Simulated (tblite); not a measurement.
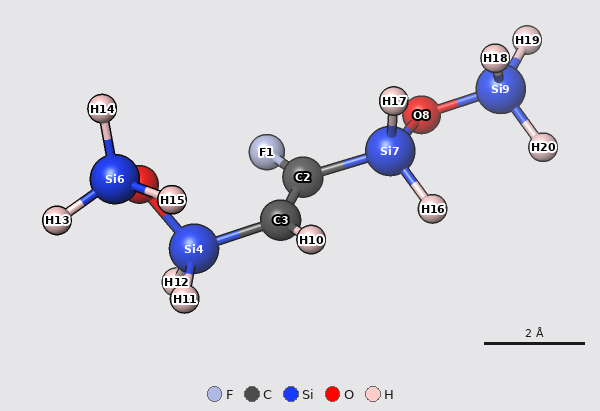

**Figure 1.** The structure as given in the input (ball-and-stick view, seen at a tilt; atoms are numbered from 1 in the order of the input). Bond lengths as drawn: C–C 1.33 Å, C–F 1.34 Å, C–H 1.09 Å, C–Si 1.84 Å, H–Si 1.45 to 1.50 Å and O–Si 1.71 to 1.72 Å.

# C₂H₁₁FO₂Si₄: geometry relaxation (part 1 of 4)

C₂H₁₁FO₂Si₄, computed with GFN2-xTB geometry optimisation, gas phase (tblite 0.8.0).

It belongs to a series of runs on one base structure; here: H on Si replaced by OSiH3.

## Input file
```
{"job": {"kind": "relax", "xc": "GFN2-xTB", "basis": "xTB"}, "charge": 0, "multiplicity": 1}
F      0.241200     0.789900    -1.880700
C      0.329400    -0.039600    -0.825800
C     -0.651400    -0.818000    -0.386000
Si    -2.276000    -0.788500    -1.239200
O     -3.032000     0.743000    -1.085000
Si    -4.125600     0.800000     0.242600
Si     1.922300    -0.128800     0.091600
O      3.246900     0.528600    -0.789400
Si     4.599200     0.457400     0.274800
H     -0.551400    -1.482000     0.478500
H     -3.142300    -1.808400    -0.569100
H     -2.231300    -1.155000    -2.642400
H     -5.434300     0.367300    -0.193100
H     -4.120700     2.178400     0.741600
H     -3.561700    -0.056700     1.287400
H      2.234600    -1.535900     0.436000
H      1.782200     0.660400     1.321700
H      4.091500     0.909100     1.587700
H      5.697600     1.328300    -0.147000
H      4.976500    -0.938900     0.473600
```

The first line tells a small driver script what to run in tblite; the rest is the geometry in Å.

Run as:
```bash
OMP_NUM_THREADS=1 python <driver script> task.json out
```

## What the program printed
```
step      E/eV     max force
  0    -811.09765    2.832
  1    -811.43605    1.776
  2    -811.61946    1.231
  3    -811.67626    0.741
  4    -811.78143    0.518
  5    -811.82248    0.565
  6    -811.91339    0.607
  7    -811.97673    0.707
  8    -812.03014    0.453
  9    -812.07110    0.524
 10    -812.11789    0.563
 11    -812.18255    0.607
 12    -812.25957    0.653
 13    -812.33067    0.483
 14    -812.37013    0.367
 15    -812.39076    0.285
 16    -812.41131    0.343
 17    -812.43140    0.391
 18    -812.44686    0.327
 19    -812.45753    0.278
 20    -812.46768    0.253
 21    -812.47899    0.230
 22    -812.48945    0.235
 23    -812.49786    0.199
 24    -812.50476    0.161
 25    -812.51181    0.215
 26    -812.51963    0.221
 27    -812.52715    0.167
 28    -812.53372    0.182
 29    -812.53931    0.162
 30    -812.54421    0.150
 31    -812.54861    0.144
 32    -812.55261    0.124
 33    -812.55679    0.155
 34    -812.56202    0.210
 35    -812.56909    0.195
 36    -812.57839    0.221
 37    -812.58880    0.201
 38    -812.59729    0.273
 39    -812.60554    0.225
 40    -812.61190    0.171
 41    -812.62228    0.257
 42    -812.63178    0.264
 43    -812.64370    0.286
 44    -812.65119    0.168
 45    -812.65549    0.164
 46    -812.65861    0.220
 47    -812.66389    0.231
 48    -812.67159    0.229
 49    -812.67890    0.167
 50    -812.68350    0.132
 51    -812.68775    0.118
 52    -812.69114    0.107
 53    -812.69400    0.070
 54    -812.69613    0.122
 55    -812.69758    0.105
 56    -812.69871    0.079
 57    -812.70005    0.092
 58    -812.70157    0.134
 59    -812.70331    0.133
 60    -812.70488    0.114
 61    -812.70581    0.071
 62    -812.70646    0.053
 63    -812.70702    0.065
 64    -812.70763    0.078
 65    -812.70833    0.081
 66    -812.70915    0.077
 67    -812.70998    0.075
 68    -812.71077    0.075
 69    -812.71150    0.069
 70    -812.71225    0.061
 71    -812.71308    0.069
 72    -812.71411    0.080
 73    -812.71539    0.078
 74    -812.71708    0.113
 75    -812.71808    0.137
 76    -812.72019    0.086
 77    -812.72171    0.074
 78    -812.72260    0.069
 79    -812.72348    0.073
 80    -812.72454    0.090
 81    -812.72601    0.091
 82    -812.72761    0.117
 83    -812.72914    0.096
 84    -812.73091    0.156
 85    -812.73296    0.163
 86    -812.73550    0.113
 87    -812.73742    0.141
 88    -812.73939    0.117
 89    -812.74089    0.125
 90    -812.74270    0.089
 91    -812.74518    0.094
 92    -812.74750    0.168
 93    -812.75025    0.126
 94    -812.75169    0.112
 95    -812.75277    0.079
 96    -812.75349    0.054
 97    -812.75398    0.052
 98    -812.75447    0.059
 99    -812.75518    0.073
100    -812.75603    0.063
101    -812.75694    0.060
102    -812.75760    0.038
103    -812.75797    0.031
104    -812.75818    0.036
105    -812.75837    0.043
106    -812.75862    0.042
107    -812.75896    0.053
108    -812.75937    0.057
109    -812.75975    0.040
110    -812.76000    0.039
111    -812.76019    0.040
112    -812.76042    0.042
113    -812.76082    0.050
114    -812.76152    0.068
115    -812.76246    0.061
116    -812.76327    0.063
117    -812.76375    0.044
118    -812.76401    0.038
119    -812.76421    0.036
120    -812.76449    0.036
121    -812.76481    0.034
122    -812.76503    0.027
123    -812.76515    0.022
124    -812.76523    0.023
125    -812.76531    0.024
126    -812.76544    0.033
127    -812.76561    0.043
128    -812.76580    0.037
129    -812.76596    0.027
130    -812.76608    0.029
131    -812.76620    0.030
132    -812.76637    0.036
133    -812.76665    0.046
134    -812.76705    0.047
135    -812.76761    0.046
136    -812.76832    0.064
137    -812.76920    0.070
138    -812.77022    0.089
139    -812.77136    0.115
140    -812.77084    0.241
141    -812.77334    0.075
142    -812.77451    0.066
143    -812.77452    0.382
144    -812.77802    0.085
145    -812.77931    0.077
146    -812.77352    0.493
147    -812.78125    0.068
148    -812.78227    0.064
149    -812.78339    0.262
150    -812.78498    0.077
151    -812.78570    0.077
152    -812.78745    0.110
153    -812.78823    0.103
154    -812.78905    0.081
155    -812.79053    0.073
156    -812.79082    0.071
157    -812.79130    0.071
158    -812.79205    0.072
159    -812.79241    0.056
160    -812.79273    0.049
161    -812.79308    0.052
162    -812.79327    0.035
163    -812.79348    0.038
164    -812.79372    0.037
165    -812.79392    0.033
166    -812.79404    0.021
167    -812.79415    0.026
168    -812.79426    0.028
169    -812.79437    0.023
170    -812.79443    0.016
171    -812.79446    0.017
172    -812.79450    0.016
173    -812.79454    0.017
174    -812.79460    0.019
175    -812.79465    0.015
176    -812.79468    0.012
177    -812.79470    0.011
178    -812.79471    0.011
179    -812.79473    0.011
180    -812.79475    0.011
181    -812.79478    0.016
182    -812.79482    0.019
183    -812.79486    0.017
184    -812.79491    0.012
185    -812.79496    0.015
186    -812.79500    0.015
187    -812.79504    0.016
188    -812.79508    0.014
189    -812.79512    0.016
190    -812.79516    0.014
191    -812.79520    0.014
192    -812.79523    0.011
193    -812.79525    0.015
194    -812.79526    0.012
195    -812.79527    0.007
```

## Trajectory as extended XYZ (Å, eV, eV/Å), 40 of the 196 frames kept, from step=0 to step=195
```
20
Properties=species:S:1:pos:R:3:forces:R:3 step=0 energy=-811.09765
F     0.2412    0.7899   -1.8807   -0.5150  -0.2750   0.0460
C     0.3294   -0.0396   -0.8258    0.4000  -0.4390   0.3390
C    -0.6514   -0.8180   -0.3860   -0.1780   0.1710  -0.0640
Si   -2.2760   -0.7885   -1.2392   -1.9510   0.8090  -0.3950
O    -3.0320    0.7430   -1.0850   -0.5140  -1.9440   1.5220
Si   -4.1256    0.8000    0.2426    1.2280   0.6600  -0.8780
Si    1.9223   -0.1288    0.0916    2.0690   0.6290  -0.5670
O     3.2469    0.5286   -0.7894   -0.0550  -1.0360   2.6350
Si    4.5992    0.4574    0.2748   -0.7170   0.3930  -0.5260
H    -0.5514   -1.4820    0.4785    0.4490   0.5690  -0.5280
H    -3.1423   -1.8084   -0.5691    0.2780   0.2210  -0.2260
H    -2.2313   -1.1550   -2.6424    0.0260   0.2670  -0.1670
H    -5.4343    0.3673   -0.1931   -0.1420  -0.1170  -0.1520
H    -4.1207    2.1784    0.7416    0.0570  -0.0820  -0.2540
H    -3.5617   -0.0567    1.2874   -0.1660   0.0200   0.0840
H     2.2346   -1.5359    0.4360   -0.1280   0.3070  -0.1250
H     1.7822    0.6604    1.3217   -0.1090  -0.0810  -0.0380
H     4.0915    0.9091    1.5877    0.2990   0.0500  -0.2170
H     5.6976    1.3283   -0.1470   -0.3670  -0.1470  -0.2670
H     4.9765   -0.9389    0.4736    0.0370   0.0250  -0.2220
20
Properties=species:S:1:pos:R:3:forces:R:3 step=5 energy=-811.82248
F     0.1920    0.7503   -1.8666    0.1240   0.2110  -0.3560
C     0.3551   -0.0817   -0.8211    0.1520   0.3170  -0.2750
C    -0.6847   -0.7826   -0.4216   -0.1640  -0.4110   0.1380
Si   -2.3442   -0.8132   -1.2748    0.0210   0.1500   0.0480
O    -3.0847    0.6176   -0.9924   -0.1110  -0.1590   0.0190
Si   -4.1151    0.8313    0.2588    0.0900   0.0110  -0.0580
Si    1.9642   -0.1253    0.1129    0.1850   0.2260  -0.2850
O     3.2908    0.4784   -0.6258   -0.3130  -0.1180   0.2430
Si    4.6335    0.4658    0.3115   -0.0310   0.0220   0.0030
H    -0.5034   -1.4224    0.4207   -0.0320  -0.1390   0.1470
H    -3.1338   -1.8180   -0.5882   -0.1150  -0.3890   0.0050
H    -2.2409   -1.0990   -2.6836   -0.0770   0.2080  -0.3210
H    -5.4085    0.3710   -0.2040   -0.2530  -0.0190  -0.0560
H    -4.0994    2.2055    0.6979    0.1040   0.2970  -0.1350
H    -3.5991   -0.0377    1.2999   -0.1030  -0.0630   0.4080
H     2.2268   -1.5136    0.4246    0.0260  -0.3550   0.1020
H     1.7676    0.6516    1.3217   -0.1330   0.1210   0.2980
H     4.1422    0.9309    1.5855    0.2090   0.2130   0.4800
H     5.6504    1.3260   -0.2140    0.1350   0.2380  -0.4040
H     4.9860   -0.9243    0.4361    0.2850  -0.3610   0.0010
20
Properties=species:S:1:pos:R:3:forces:R:3 step=10 energy=-812.11789
F     0.2001    0.7598   -1.9548    0.1060  -0.2540   0.2240
C     0.3488   -0.0592   -0.8800   -0.1220  -0.2650   0.2580
C    -0.6738   -0.8164   -0.4721    0.0800   0.1890  -0.2920
Si   -2.3741   -0.8795   -1.3120    0.3030  -0.1380   0.0960
O    -3.1575    0.4956   -0.9344    0.0940   0.0720  -0.0170
Si   -4.1408    0.8530    0.3112   -0.2180  -0.1880   0.0980
Si    1.9344   -0.1322    0.1521   -0.1850  -0.0070   0.1550
O     3.3106    0.4515   -0.4643   -0.0930   0.0980  -0.0770
Si    4.7156    0.4747    0.3758    0.0460  -0.0700   0.0890
H    -0.4780   -1.4197    0.4126   -0.0790   0.1430  -0.3250
H    -3.1369   -1.9494   -0.6431    0.1650  -0.0620  -0.2640
H    -2.2891   -0.9537   -2.7734   -0.0970   0.0880   0.2360
H    -5.4441    0.3940   -0.2076    0.0700   0.2030   0.2590
H    -4.0370    2.2910    0.5887    0.0470  -0.2570  -0.1310
H    -3.6961   -0.0023    1.4400   -0.2180   0.3410  -0.1020
H     2.2062   -1.5550    0.4387   -0.1690   0.1800   0.0010
H     1.7042    0.6518    1.3836   -0.0960  -0.1910  -0.1210
H     4.3106    1.0066    1.7052    0.4280  -0.1810  -0.3180
H     5.5964    1.3600   -0.3928   -0.1770  -0.1710   0.1030
H     5.0952   -0.9599    0.4041    0.1160   0.4710   0.1280
20
Properties=species:S:1:pos:R:3:forces:R:3 step=15 energy=-812.39076
F     0.2885    0.7013   -2.0145    0.1200   0.1090  -0.0130
C     0.3586   -0.0659   -0.9055    0.1690  -0.1340  -0.1620
C    -0.6582   -0.8570   -0.5923   -0.1500   0.0530   0.2370
Si   -2.3714   -0.9577   -1.3475   -0.1390   0.1010  -0.1930
O    -3.2138    0.3332   -0.8317    0.0230  -0.1180   0.2320
Si   -4.1931    0.8452    0.3526   -0.0300   0.1460  -0.0370
Si    1.8703   -0.1361    0.2287    0.0310  -0.0440   0.0960
O     3.2930    0.4518   -0.2509    0.0020   0.0630  -0.0510
Si    4.7876    0.5008    0.4060    0.0180   0.0930  -0.2310
H    -0.4943   -1.4100    0.3162   -0.0280  -0.2090   0.1190
H    -3.0525   -2.1615   -0.8435    0.1510   0.0540  -0.1390
H    -2.3940   -0.7285   -2.7800    0.0310  -0.1320  -0.1400
H    -5.5289    0.4992   -0.1083   -0.1870   0.0040   0.0260
H    -3.9364    2.2785    0.3886   -0.0040   0.0240   0.0580
H    -3.9084    0.1712    1.6225    0.0460   0.0380  -0.0400
H     2.1004   -1.5572    0.4686   -0.0360  -0.1390   0.0700
H     1.5587    0.5875    1.4521   -0.1500   0.0580   0.1840
H     4.7214    1.0391    1.7634   -0.0180   0.0270  -0.0500
H     5.4520    1.3314   -0.5791    0.1270   0.1400  -0.0100
H     5.3152   -0.8548    0.4320    0.0270  -0.1340   0.0430
20
Properties=species:S:1:pos:R:3:forces:R:3 step=20 energy=-812.46768
F     0.3505    0.6929   -2.0148    0.0420  -0.1510   0.1400
C     0.3906   -0.1194   -0.9269   -0.0130   0.1040   0.2300
C    -0.6736   -0.8424   -0.5854    0.1040  -0.1280  -0.1600
Si   -2.3763   -0.9543   -1.3935    0.2180   0.0860   0.0540
O    -3.2300    0.2551   -0.7379   -0.1090   0.0030  -0.0540
Si   -4.2374    0.8706    0.3642   -0.0370  -0.0050   0.0790
Si    1.8577   -0.1514    0.2849    0.0500   0.0190  -0.0710
O     3.2806    0.4644   -0.1929   -0.0520  -0.1050   0.1360
Si    4.8182    0.5188    0.3671   -0.0150   0.0010  -0.0150
H    -0.5158   -1.4519    0.2988   -0.0840   0.0830  -0.0960
H    -2.9826   -2.2106   -0.9535   -0.0030  -0.0850  -0.0990
H    -2.4169   -0.7009   -2.8262    0.0220  -0.0200  -0.0080
H    -5.5959    0.5409   -0.0645   -0.0130   0.0540  -0.0150
H    -3.9093    2.2874    0.3461   -0.0570   0.0930   0.0230
H    -3.9611    0.2440    1.6576    0.0030   0.0210   0.0340
H     2.0586   -1.5846    0.5029    0.0640  -0.0300   0.1230
H     1.4760    0.5718    1.5043    0.0010  -0.0560  -0.0710
H     4.8385    1.0503    1.7343   -0.0770   0.0750  -0.1160
H     5.4470    1.3637   -0.6347    0.0360   0.0310   0.0000
H     5.3761   -0.8336    0.4477   -0.0800   0.0130  -0.1150
20
Properties=species:S:1:pos:R:3:forces:R:3 step=25 energy=-812.51181
F     0.4104    0.6587   -1.9862    0.0850   0.1270  -0.0650
C     0.4105   -0.1298   -0.8875   -0.0280  -0.0790  -0.0840
C    -0.6588   -0.8686   -0.6166   -0.0770   0.0500   0.0650
Si   -2.3592   -0.9390   -1.4197   -0.1300  -0.0950   0.0030
O    -3.2768    0.1861   -0.6880   -0.0110  -0.0260  -0.0630
Si   -4.2668    0.8942    0.3845    0.0570  -0.0670  -0.0750
Si    1.8584   -0.1785    0.3292   -0.0300  -0.1120   0.1810
O     3.2782    0.4455   -0.1167    0.0230   0.0090  -0.1060
Si    4.8447    0.5356    0.3353    0.0230  -0.0230   0.0430
H    -0.5519   -1.4669    0.2745   -0.0150  -0.0820   0.1000
H    -2.9251   -2.2523   -1.0689    0.0210   0.0650  -0.0650
H    -2.4211   -0.6808   -2.8549    0.0330   0.1070   0.0780
H    -5.6392    0.5897   -0.0412    0.1130   0.0750   0.0160
H    -3.9157    2.3152    0.3253   -0.0680  -0.0960   0.0080
H    -3.9963    0.3001    1.6971   -0.0130   0.0560  -0.0140
H     2.0555   -1.6116    0.5698    0.0640   0.0280   0.0820
H     1.4194    0.5471    1.5250    0.0560  -0.0190   0.0120
H     4.8895    1.0947    1.6846   -0.0180   0.0910   0.0030
H     5.4490    1.3937   -0.6772   -0.0560  -0.0560   0.0040
H     5.3899   -0.8225    0.4091   -0.0290   0.0470  -0.1220
20
Properties=species:S:1:pos:R:3:forces:R:3 step=30 energy=-812.54421
F     0.4884    0.6489   -1.9597   -0.0350  -0.0860   0.1060
C     0.4274   -0.1644   -0.8732    0.0760  -0.0220   0.0620
C    -0.6690   -0.8745   -0.6232    0.0220   0.0260   0.0740
Si   -2.3653   -0.9494   -1.4421    0.0800   0.0630  -0.0320
O    -3.3249    0.1114   -0.6720    0.0030  -0.0250   0.0120
Si   -4.2683    0.8912    0.3871   -0.0130   0.0390  -0.0070
Si    1.8551   -0.2191    0.3898   -0.0040   0.0330  -0.1160
O     3.2708    0.4189   -0.0695   -0.0790  -0.0230   0.0080
Si    4.8529    0.5524    0.3228   -0.1070   0.0320  -0.0640
H    -0.5874   -1.4893    0.2661    0.0150   0.0370  -0.0060
H    -2.8817   -2.2946   -1.1907   -0.0740  -0.0570   0.0160
H    -2.4159   -0.6037   -2.8533    0.0270   0.1190  -0.0430
H    -5.6468    0.6577   -0.0190   -0.1100  -0.0720  -0.0730
H    -3.9373    2.3077    0.2988    0.0980   0.0470  -0.0370
H    -4.0367    0.3717    1.7323    0.0760  -0.0600   0.0220
H     2.0777   -1.6380    0.6652    0.0210  -0.0320   0.0560
H     1.3901    0.5218    1.5623    0.0530   0.0130   0.0560
H     4.9413    1.1667    1.6472   -0.0170  -0.0190  -0.0100
H     5.4199    1.3947   -0.7220   -0.0610   0.0030  -0.0360
H     5.4043   -0.7995    0.3308    0.0280  -0.0170   0.0120
```

Cost: the GFN2-xTB geometry optimisation behind this (20 atoms in its input) took 2.7 s on one thread of Arm Neoverse V2, with a peak memory of 0.18 GiB. The host was shared, so the time is rough.
